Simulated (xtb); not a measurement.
**Frequency calculation, with input and output: CH3CuF3N**

CH3CuF3N (Cu(NH3)(CF3)), SMILES [NH3]->[Cu][C](F)(F)F, computed with GFN2-xTB (xtb 6.7.1).

The run did not end well. The geometry was optimised with GFN2-xTB.

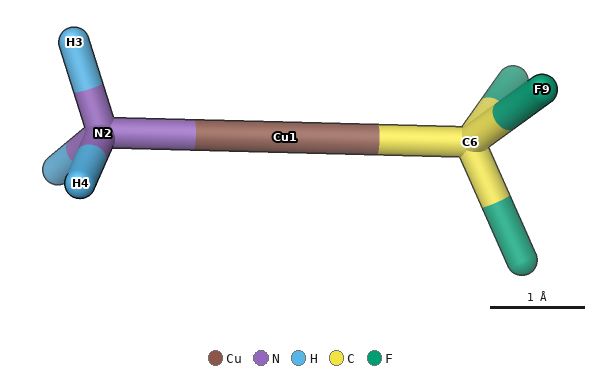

*The structure (stick view, seen at a tilt; atoms are numbered from 1 in the order of the input). Sticks mark near contacts.*

Bond lengths as drawn: Cu–N 1.97 Å, C–Cu 1.99 Å, C–F 1.38 Å and H–N 1.02 Å.

**Input file (struc.xyz)**
```
9
start
Cu    -0.00036900     0.00006400     0.09830400
N     -0.00377600    -0.01468000     2.06649100
H     -0.79072300     0.53012200     2.41185900
H      0.86305000     0.38992200     2.41333000
H     -0.08517600    -0.97205600     2.40146500
C      0.00336000     0.01364700    -1.89476600
F     -1.09740200    -0.56276800    -2.50489400
F      1.05818500    -0.64643400    -2.50122300
F      0.05285000     1.26217400    -2.49056600
```

**File xtb.inp**
```
$hess
   sccacc=0.005
$end
```

Hardware: 1 thread of Intel Xeon (Granite Rapids), 64 GiB of memory available, shared host.

Command:
```bash
xtb struc.xyz --gfn 2 --hess --input xtb.inp > run.log
```

**Log**
```
* xtb version 6.7.1
   ID    Z sym.   atoms
    1   29 Cu     1
    2    7 N      2
    3    1 H      3-5
    4    6 C      6
    5    9 F      7-9

           -------------------------------------------------
          |                Calculation Setup                |
           -------------------------------------------------

          program call               : xtb struc.xyz --gfn 2 --hess --input xtb.inp
          coordinate file            : struc.xyz
          omp threads                :                     1

           -------------------------------------------------
          |                 G F N 2 - x T B                 |
           -------------------------------------------------

      * Hamiltonian:
        H0-scaling (s, p, d)           1.850000    2.230000    2.230000
        zeta-weighting                 0.500000
      * Dispersion:
        s8                             2.700000
        a1                             0.520000
        a2                             5.000000
        s9                             5.000000
      * Repulsion:
        kExp                           1.500000    1.000000
        rExp                           1.000000
      * Coulomb:
        alpha                          2.000000
        third order                    shell-resolved
        anisotropic                    true
        a3                             3.000000
        a5                             4.000000
        cn-shift                       1.200000
        cn-exp                         4.000000
        max-rad                        5.000000

          ...................................................
          :                      SETUP                      :
          :.................................................:
          :  # basis functions                  33          :
          :  # atomic orbitals                  32          :
          :  # shells                           16          :
          :  # electrons                        44          :
          :  max. iterations                   250          :
          :  Hamiltonian                  GFN2-xTB          :
          :  restarted?                      false          :
          :  GBSA solvation                  false          :
          :  PC potential                    false          :
          :  electronic temp.          300.0000000     K    :
          :  accuracy                    1.0000000          :
          :  -> integral cutoff          0.2500000E+02      :
          :  -> integral neglect         0.1000000E-07      :
          :  -> SCF convergence          0.1000000E-05 Eh   :
          :  -> wf. convergence          0.1000000E-03 e    :
          :  Broyden damping             0.4000000          :
          :  net charge                          0          :
          :  unpaired electrons                  0          :
          ...................................................

 iter      E             dE          RMSdq      gap      omega  full diag
   1    -24.6851553 -0.246852E+02  0.767E+00    7.71       0.0  T
   2    -24.7561135 -0.709582E-01  0.360E+00    7.89       1.0  T
   3    -24.7581393 -0.202583E-02  0.172E+00    7.51       1.0  T
   4    -24.7587391 -0.599850E-03  0.412E-01    7.26       1.0  T
   5    -24.7588660 -0.126871E-03  0.314E-01    7.28       1.0  T
   6    -24.7589102 -0.441503E-04  0.551E-02    7.37       1.0  T
   7    -24.7589086  0.151745E-05  0.195E-02    7.33       1.7  T
   8    -24.7589123 -0.365337E-05  0.345E-03    7.33       9.7  T
   9    -24.7589123 -0.105634E-07  0.171E-03    7.33      19.5  T
  10    -24.7589123 -0.125821E-08  0.640E-04    7.33      52.1  T
  11    -24.7589123 -0.921968E-09  0.958E-05    7.33     348.0  T

   *** convergence criteria satisfied after 11 iterations ***

         #    Occupation            Energy/Eh            Energy/eV
      -------------------------------------------------------------
         1        2.0000           -0.7991071             -21.7448
       ...           ...                  ...                  ...
        16        2.0000           -0.4537387             -12.3469
        17        2.0000           -0.4067084             -11.0671
        18        2.0000           -0.3866876             -10.5223
        19        2.0000           -0.3866875             -10.5223
        20        2.0000           -0.3729321             -10.1480
        21        2.0000           -0.3729320             -10.1480
        22        2.0000           -0.3632763              -9.8853 (HOMO)
        23                         -0.0937565              -2.5512 (LUMO)
        24                         -0.0694489              -1.8898
        25                         -0.0694435              -1.8897
        26                          0.0782051               2.1281
        27                          0.0782187               2.1284
       ...                                ...                  ...
        32                          0.3189995               8.6804
      -------------------------------------------------------------
                  HL-Gap            0.2695198 Eh            7.3340 eV
             Fermi-level           -0.2285164 Eh           -6.2182 eV

 SCC (total)                   0 d,  0 h,  0 min,  0.004 sec
 SCC setup                      ...        0 min,  0.000 sec (  1.483%)
 Dispersion                     ...        0 min,  0.000 sec (  0.662%)
 classical contributions        ...        0 min,  0.000 sec (  0.293%)
 integral evaluation            ...        0 min,  0.001 sec ( 18.064%)
 iterations                     ...        0 min,  0.002 sec ( 48.251%)
 molecular gradient             ...        0 min,  0.001 sec ( 29.283%)
 printout                       ...        0 min,  0.000 sec (  1.773%)

         :::::::::::::::::::::::::::::::::::::::::::::::::::::
         ::                     SUMMARY                     ::
         :::::::::::::::::::::::::::::::::::::::::::::::::::::
         :: total energy             -24.678870318070 Eh    ::
         :: gradient norm              0.000046543516 Eh/a0 ::
         :: HOMO-LUMO gap              7.334005828043 eV    ::
         ::.................................................::
         :: SCC energy               -24.758907946952 Eh    ::
         :: -> isotropic ES            0.069189753776 Eh    ::
         :: -> anisotropic ES         -0.002052397686 Eh    ::
         :: -> anisotropic XC         -0.021899709788 Eh    ::
         :: -> dispersion             -0.003706994836 Eh    ::
         :: repulsion energy           0.080037628882 Eh    ::
         :: add. restraining           0.000000000000 Eh    ::
         :: total charge              -0.000000000000 e     ::
         :::::::::::::::::::::::::::::::::::::::::::::::::::::

           -------------------------------------------------
          |                Numerical Hessian                |
           -------------------------------------------------
step length          :   0.00500
SCC accuracy         :   0.00500
Hessian scale factor :   1.00000
frozen atoms in %    :   0.00000    0
RMS gradient         :   0.00005
estimated CPU  time      0.00 min

writing file <hessian>.

 projected vibrational frequencies (cm⁻¹)
eigval :       -0.00    -0.00    -0.00     0.00     0.00     0.00
eigval :      -13.46    72.22    72.23   188.66   188.66   196.58
eigval :      402.21   447.37   447.38   512.43   512.49   605.99
eigval :      897.84   897.91  1097.49  1177.61  1491.55  1491.70
eigval :     3386.33  3405.00  3405.10
           -------------------------------------------------
          |                Property Printout                |
           -------------------------------------------------

    * Orbital Energies and Occupations

         #    Occupation            Energy/Eh            Energy/eV
      -------------------------------------------------------------
         1        2.0000           -0.7991060             -21.7448
       ...           ...                  ...                  ...
        10        2.0000           -0.5351327             -14.5617
        11        2.0000           -0.5211181             -14.1803
        12        2.0000           -0.4693357             -12.7713
        13        2.0000           -0.4693349             -12.7713
        14        2.0000           -0.4556845             -12.3998
        15        2.0000           -0.4537397             -12.3469
        16        2.0000           -0.4537375             -12.3468
        17        2.0000           -0.4067084             -11.0671
        18        2.0000           -0.3866895             -10.5224
        19        2.0000           -0.3866894             -10.5224
        20        2.0000           -0.3729340             -10.1480
        21        2.0000           -0.3729339             -10.1480
        22        2.0000           -0.3632772              -9.8853 (HOMO)
        23                         -0.0937564              -2.5512 (LUMO)
        24                         -0.0694491              -1.8898
        25                         -0.0694436              -1.8897
        26                          0.0782058               2.1281
        27                          0.0782193               2.1285
        28                          0.1006502               2.7388
        29                          0.1266052               3.4451
        30                          0.1266662               3.4468
        31                          0.1895674               5.1584
        32                          0.3189994               8.6804
      -------------------------------------------------------------
                  HL-Gap            0.2695208 Eh            7.3340 eV
             Fermi-level           -0.2285168 Eh           -6.2183 eV

     #   Z          covCN         q      C6AA      α(0)
     1  29 Cu       1.608     0.099   147.782    27.681
     2   7 N        3.347    -0.290    27.462     7.783
     3   1 H        0.860     0.211     1.051     1.606
     4   1 H        0.860     0.211     1.051     1.606
     5   1 H        0.860     0.211     1.051     1.606
     6   6 C        3.186     0.328    21.087     7.493
     7   9 F        0.788    -0.257    11.840     4.065
     8   9 F        0.788    -0.257    11.840     4.064
     9   9 F        0.788    -0.257    11.840     4.065

 Mol. C6AA /au·bohr⁶  :       1194.009613
 Mol. C8AA /au·bohr⁸  :      43161.779162
 Mol. α(0) /au        :         59.967592

Wiberg/Mayer (AO) data.
largest (>0.10) Wiberg bond orders for each atom

 ---------------------------------------------------------------------------
     #   Z sym  total        # sym  WBO       # sym  WBO       # sym  WBO
 ---------------------------------------------------------------------------
     1  29 Cu   1.411 --     6 C    0.773     2 N    0.563
     2   7 N    3.421 --     3 H    0.942     5 H    0.942     4 H    0.942
                             1 Cu   0.563
     3   1 H    0.955 --     2 N    0.942
     4   1 H    0.955 --     2 N    0.942
     5   1 H    0.955 --     2 N    0.942
     6   6 C    3.584 --     8 F    0.927     7 F    0.927     9 F    0.927
                             1 Cu   0.773
     7   9 F    1.024 --     6 C    0.927
     8   9 F    1.024 --     6 C    0.927
     9   9 F    1.024 --     6 C    0.927
 ---------------------------------------------------------------------------

Topologies differ in total number of bonds
Writing topology from bond orders to xtbtopo.mol

molecular dipole:
                 x           y           z       tot (Debye)
 q only:       -0.008      -0.030       4.236
   full:       -0.008      -0.033       4.721      12.001
molecular quadrupole (traceless):
                xx          xy          yy          xz          yz          zz
 q only:        1.590      -0.000       1.589       0.009       0.033      -3.179
  q+dip:        0.197      -0.000       0.196       0.001       0.004      -0.393
   full:        1.234      -0.000       1.233       0.007       0.026      -2.467
Molecule has the following symmetry elements: (C3) (sigma)
WARNING: These symmetry elements match no point group I know of. Sorry.
Trying fallback mode to highest recognized Axis...
```

**Standard error**
```
*** buffer overflow detected ***: terminated
Program received signal SIGABRT: Process abort signal.
Backtrace for this error:
```

**Outcome**

| quantity | value |
| --- | --- |
| outcome | ended with an error |
| electrons treated | 44 |
| total energy | −24.678870 hartree |
| dispersion energy | −0.003707 hartree |
| basis functions | 33 |
| HOMO | −9.89 eV |
| LUMO | −2.55 eV |
| dipole moment | 12.00 D |
| wavenumbers, lowest and highest | 13i and 3405 cm⁻¹ |
| peak memory | 0.071 GiB |

The run ended with an error.

Cost: the xtb run behind this (9 atoms in its input) lasted 0.22 s of wall time on one thread of Intel Xeon 6975P-C (Granite Rapids). The machine was shared, so the time is rough.
